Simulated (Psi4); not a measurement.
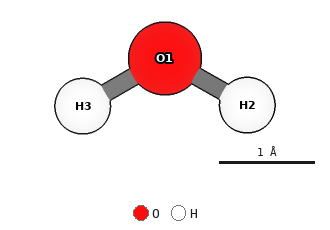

**Figure 1.** The structure as given in the input (ball-and-stick view, seen at a tilt; atoms are numbered from 1 in the order of the input). Bond lengths as drawn: H–O 1.00 Å.

## H$_{2}$O (charge +1): energy and gradient calculation

- system: H$_{2}$O, charge +1, multiplicity 2, SMILES [OH2+]
- method: HF/3-21G, UHF (Psi4 1.11)

The geometry comes from this level: GFN2-xTB.

Input (job.inp)
```
memory 1.6 GB

molecule m {
  1 2
  O     -0.257730     0.170410    -0.119700
  H      0.490020     0.658280     0.340630
  H     -0.232290    -0.828700    -0.220940
  units angstrom
  symmetry c1
}

set globals {
  basis         3-21G
  reference     uhf
  puream        true
  e_convergence 1e-09
  d_convergence 1e-08
  scf_type      pk
  maxiter       200
}

e_tot, wfn = gradient('hf', return_wfn=True)
oeprop(wfn, 'MULLIKEN_CHARGES', 'MAYER_INDICES', 'QUADRUPOLE')
print_variables()
```

Run on 1 thread of Intel Xeon @ 2.50GHz (Skylake/Cascade Lake), 16 GiB of memory available, shared host.

Launch command:
```bash
psi4 -i job.inp -o job.out -n 1
```

Log
```
Psi4 1.11 release

gradient() will perform analytic gradient computation.

   => Loading Basis Set <=

    Name: 3-21G
    Role: ORBITAL
    Keyword: BASIS

         ---------------------------------------------------------
                                   SCF
                              UHF Reference
                        1 Threads,   1525 MiB Core
         ---------------------------------------------------------

  ==> Geometry <==

    Molecular point group: c1
    Full point group: Cs

    Geometry (in Angstrom), charge = 1, multiplicity = 2:

       Center              X                  Y                   Z               Mass
    ------------   -----------------  -----------------  -----------------  -----------------
         O           -0.047616097580     0.028753939879     0.000000000000    15.994914619570
         H            0.829078701847     0.519118229929    -0.000000000000     1.007825032230
         H           -0.073376679214    -0.975464121965     0.000000000000     1.007825032230

  Running in c1 symmetry.

  Rotational constants: A =     38.12155  B =     10.97482  C =      8.52155 [cm^-1]
  Rotational constants: A = 1142855.41176  B = 329016.96555  C = 255469.71696 [MHz]
  Nuclear repulsion =    8.731733477257922

  Charge       = 1
  Multiplicity = 2
  Electrons    = 9
  Nalpha       = 5
  Nbeta        = 4

  ==> Algorithm <==

  SCF Algorithm Type is PK.
  DIIS enabled.
  MOM disabled.
  Fractional occupation disabled.
  Guess Type is SAD.
  Energy threshold   = 1.00e-09
  Density threshold  = 1.00e-08
  Integral threshold = 1.00e-12

  ==> Primary Basis <==

  Basis Set: 3-21G
    Blend: 3-21G
    Number of shells: 9
    Number of basis functions: 13
    Number of Cartesian functions: 13
    Spherical Harmonics?: true
    Max angular momentum: 1

  ==> Integral Setup <==

  Using in-core PK algorithm.
   Calculation information:
      Number of atoms:                   3
      Number of AO shells:               9
      Number of primitives:             15
      Number of atomic orbitals:        13
      Number of basis functions:        13

      Integral cutoff                 1.00e-12
      Number of threads:                 1

  Performing in-core PK
  Using 8372 doubles for integral storage.
  We computed 1035 shell quartets total.
  Whereas there are 1035 unique shell quartets.

  ==> DiskJK: Disk-Based J/K Matrices <==

    J tasked:                  Yes
    K tasked:                  Yes
    wK tasked:                  No
    Memory [MiB]:             1144
    Schwarz Cutoff:          1E-12

  Minimum eigenvalue in the overlap matrix is 1.2085897494E-01.
  Reciprocal condition number of the overlap matrix is 4.0417408035E-02.
    Using symmetric orthogonalization.

  ==> Pre-Iterations <==

  SCF Guess: Superposition of Atomic Densities via on-the-fly atomic UHF (no occupation information).

   -------------------------
    Irrep   Nso     Nmo
   -------------------------
     A         13      13
   -------------------------
    Total      13      13
   -------------------------

  ==> Iterations <==

                        Total Energy        Delta E     RMS |[F,P]|

   @UHF iter SAD:   -75.04969885493851   -7.50497e+01   0.00000e+00
   @UHF iter   1:   -75.17762794500914   -1.27929e-01   1.90107e-02 DIIS/ADIIS
   @UHF iter   2:   -75.20482415498768   -2.71962e-02   6.05298e-03 DIIS/ADIIS
   @UHF iter   3:   -75.20722228115096   -2.39813e-03   1.89169e-03 DIIS/ADIIS
   @UHF iter   4:   -75.20757413114950   -3.51850e-04   6.49319e-04 DIIS/ADIIS
   @UHF iter   5:   -75.20767151072047   -9.73796e-05   2.20588e-04 DIIS/ADIIS
   @UHF iter   6:   -75.20768633396298   -1.48232e-05   4.52201e-05 DIIS
   @UHF iter   7:   -75.20768693270117   -5.98738e-07   6.85975e-06 DIIS
   @UHF iter   8:   -75.20768694252148   -9.82031e-09   1.46799e-06 DIIS
   @UHF iter   9:   -75.20768694294588   -4.24407e-10   2.48599e-07 DIIS
   @UHF iter  10:   -75.20768694295640   -1.05160e-11   4.18405e-08 DIIS
   @UHF iter  11:   -75.20768694295666   -2.55795e-13   6.32350e-09 DIIS
  Energy and wave function converged.

  ==> Post-Iterations <==

   @Spin Contamination Metric:   5.580838371E-03
   @S^2 Expected:                7.500000000E-01
   @S^2 Observed:                7.555808384E-01
   @S   Expected:                5.000000000E-01
   @S   Observed:                5.000000000E-01

    Orbital Energies [Eh]
    ---------------------

    Alpha Occupied:

       1A    -21.032178     2A     -1.875799     3A     -1.205966
       4A     -1.108775     5A     -1.047870

    Alpha Virtual:

       6A     -0.126898     7A     -0.022911     8A      0.746980
       9A      0.844175    10A      1.205845    11A      1.333357
      12A      1.570662    13A      2.516477

    Beta Occupied:

       1A    -20.990047     2A     -1.713160     3A     -1.166389
       4A     -0.990203

    Beta Virtual:

       5A     -0.286884     6A     -0.109796     7A     -0.009569
       8A      0.750318     9A      0.841405    10A      1.363788
      11A      1.415922    12A      1.601510    13A      2.580856

    Final Occupation by Irrep:
              A
    DOCC [     4 ]
    SOCC [     1 ]
    NA   [     5 ]
    NB   [     4 ]

  @UHF Final Energy:   -75.20768694295666

   => Energetics <=

    Nuclear Repulsion Energy =              8.7317334772579223
    One-Electron Energy =                -116.7484541732171692
    Two-Electron Energy =                  32.8090337530026019
    Total Energy =                        -75.2076869429566557

  UHF NO Occupations:
  HONO-2 :    3  A 1.9988200
  HONO-1 :    4  A 1.9984916
  HONO-0 :    5  A 1.0000000
  LUNO+0 :    6  A 0.0015084
  LUNO+1 :    7  A 0.0011800
  LUNO+2 :    8  A 0.0001036
  LUNO+3 :    9  A 0.0000003

Computation Completed

Properties will be evaluated at   0.000000,   0.000000,   0.000000 [a0]

Properties computed using the SCF density matrix

 Multipole Moments:

 ------------------------------------------------------------------------------------
     Multipole            Electronic (a.u.)      Nuclear  (a.u.)        Total (a.u.)
 ------------------------------------------------------------------------------------

 L = 1.  Multiply by 2.5417464519 to convert [e a0] to [Debye]
 Dipole X            :          0.2017553            0.7082188            0.9099741
 Dipole Y            :         -0.1218407           -0.4276722           -0.5495129
 Dipole Z            :         -0.0000000           -0.0000000           -0.0000000
 Magnitude           :                                                    1.0630227

 ------------------------------------------------------------------------------------

	total time  =          0 seconds =       0.00 minutes

         ------------------------------------------------------------
                                   SCF GRAD
         ------------------------------------------------------------

  ==> Geometry <==

    Molecular point group: c1
    Full point group: Cs

    Geometry (in Angstrom), charge = 1, multiplicity = 2:

       Center              X                  Y                   Z               Mass
    ------------   -----------------  -----------------  -----------------  -----------------
         O           -0.047616097580     0.028753939879     0.000000000000    15.994914619570
         H            0.829078701847     0.519118229929    -0.000000000000     1.007825032230
         H           -0.073376679214    -0.975464121965     0.000000000000     1.007825032230

  Nuclear repulsion =    8.731733477257922

  ==> Basis Set <==

  Basis Set: 3-21G
    Blend: 3-21G
    Number of shells: 9
    Number of basis functions: 13
    Number of Cartesian functions: 13
    Spherical Harmonics?: true
    Max angular momentum: 1

  ==> DirectJKGrad: Integral-Direct SCF Gradients <==

    Gradient:                    1
    J tasked:                  Yes
    K tasked:                  Yes
    wK tasked:                  No
    Integrals threads:           1
    Schwarz Cutoff:          1E-12

  -Total Gradient:
     Atom            X                  Y                   Z
    ------   -----------------  -----------------  -----------------
       1        0.008243239210    -0.004950945339    -0.000000000000
       2       -0.005203767493     0.000695978878     0.000000000000
       3       -0.003039471717     0.004254966460     0.000000000000

	total time  =          0 seconds =       0.00 minutes

Properties will be evaluated at   0.000000,   0.000000,   0.000000 [a0]
OEProp: No title given, name of density matrix used for the following properties is 'SCF alpha density'

 Multipole Moments:

 ------------------------------------------------------------------------------------
     Multipole            Electronic (a.u.)      Nuclear  (a.u.)        Total (a.u.)
 ------------------------------------------------------------------------------------

 L = 1.  Multiply by 2.5417464519 to convert [e a0] to [Debye]
 Dipole X            :          0.2017553            0.7082188            0.9099741
 Dipole Y            :         -0.1218407           -0.4276722           -0.5495129
 Dipole Z            :         -0.0000000           -0.0000000           -0.0000000
 Magnitude           :                                                    1.0630227

 L = 2.  Multiply by 1.3450342976 to convert [e a0^2] to [Debye ang]
 Quadrupole XX       :         -5.2384290            2.5386485           -2.6997805
 Quadrupole XY       :         -0.5707811            1.7534392            1.1826581
 Quadrupole XZ       :          0.0000000           -0.0000000            0.0000000
 Quadrupole YY       :         -5.8391030            4.3839403           -1.4551628
 Quadrupole YZ       :         -0.0000000           -0.0000000           -0.0000000
 Quadrupole ZZ       :         -3.5790536            0.0000000           -3.5790536
 Traceless XX        :         -0.3529004            0.2311189           -0.1217816
 Traceless YY        :         -0.9535745            2.0764107            1.1228362
 Traceless ZZ        :          1.3064749           -2.3075296           -1.0010546

 ------------------------------------------------------------------------------------
  Mulliken Charges: (a.u.)
   Center  Symbol    Alpha    Beta     Spin     Total
       1     O     4.63717  3.53011  1.10706 -0.16728
       2     H     0.18142  0.23495 -0.05353  0.58363
       3     H     0.18141  0.23494 -0.05353  0.58364

   Total alpha =  5.00000, Total beta =  4.00000, Total charge =  1.00000

  Mayer Bond Indices:

  Total Bond Index:
  Irrep: 1 Size: 3 x 3

                 1                   2                   3

    1     0.00000000000000     0.62876405131131     0.62875673946875
    2     0.62876405131131     0.00000000000000     0.01210317319561
    3     0.62875673946875     0.01210317319561     0.00000000000000

  Alpha Contribution:
  Irrep: 1 Size: 3 x 3

                 1                   2                   3

    1     0.00000000000000     0.28326632048021     0.28326089347300
    2     0.28326632048021     0.00000000000000     0.00679301413717
    3     0.28326089347300     0.00679301413717     0.00000000000000

  Beta Contribution:
  Irrep: 1 Size: 3 x 3

                 1                   2                   3

    1     0.00000000000000     0.34549773083110     0.34549584599575
    2     0.34549773083110     0.00000000000000     0.00531015905845
    3     0.34549584599575     0.00531015905845     0.00000000000000

  Atomic Valences:

 #  #
 Irrep: 1
      1:    1.257520790780064
      2:    0.640867224506926
      3:    0.640859912664366

  Variable Map:
  ----------------------------------------------------------------------------
  "CURRENT ENERGY"           =>     -75.207686942957
  "CURRENT REFERENCE ENERGY" =>     -75.207686942957
  "DD SOLVATION ENERGY"      =>       0.000000000000
  "HF KINETIC ENERGY"        =>      74.813115469430
  "HF POTENTIAL ENERGY"      =>    -150.020802412387
  "HF TOTAL ENERGY"          =>     -75.207686942957
  "HF VIRIAL RATIO"          =>       2.005274094937
  "NUCLEAR REPULSION ENERGY" =>       8.731733477258
  "ONE-ELECTRON ENERGY"      =>    -116.748454173217
  "PCM POLARIZATION ENERGY"  =>       0.000000000000
  "PE ENERGY"                =>       0.000000000000
  "SCF ITERATION ENERGY"     =>     -75.207686942957
  "SCF ITERATIONS"           =>      11.000000000000
  "SCF TOTAL ENERGY"         =>     -75.207686942957
  "TWO-ELECTRON ENERGY"      =>      32.809033753003

  Array Variable Map:
  ----------------------------------------------------------------------------
  "CURRENT DIPOLE"           =>       0.909974117962 ... -0.000000000000 1 by 3
  "CURRENT GRADIENT"         =>       0.008243239210 ... 0.000000000000 3 by 3
  "DIPOLE"                   =>       0.909974117962 ... -0.000000000000 1 by 3
  "HF TOTAL GRADIENT"        =>       0.008243239210 ... 0.000000000000 3 by 3
  "QUADRUPOLE"               =>      -2.699780491478 ... -3.579053558824 1 by 6
  "SCF DIPOLE"               =>       0.909974117962 ... -0.000000000000 1 by 3
  "SCF TOTAL ENERGIES"       =>     -75.049698854939 ... -75.207686942957 1 by 12
  "SCF TOTAL GRADIENT"       =>       0.008243239210 ... 0.000000000000 3 by 3

    Psi4 run time: 0:00:00.70
```

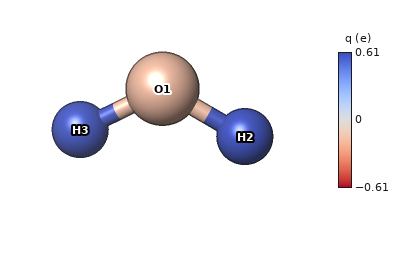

**Figure 2.** Mulliken charges, as the colour of each atom (ball-and-stick view, seen at a tilt; atoms are numbered from 1 in the order of the input). By element: O −0.17 and H +0.58 e.

Summary

| quantity | value |
| --- | --- |
| outcome | converged |
| total energy | −75.207687 hartree |
| basis functions | 13 |
| largest force | 0.494 eV/Å |
| ⟨S²⟩ | 0.756 |
| wall time | 1.9 s |
| peak memory | 0.18 GiB |
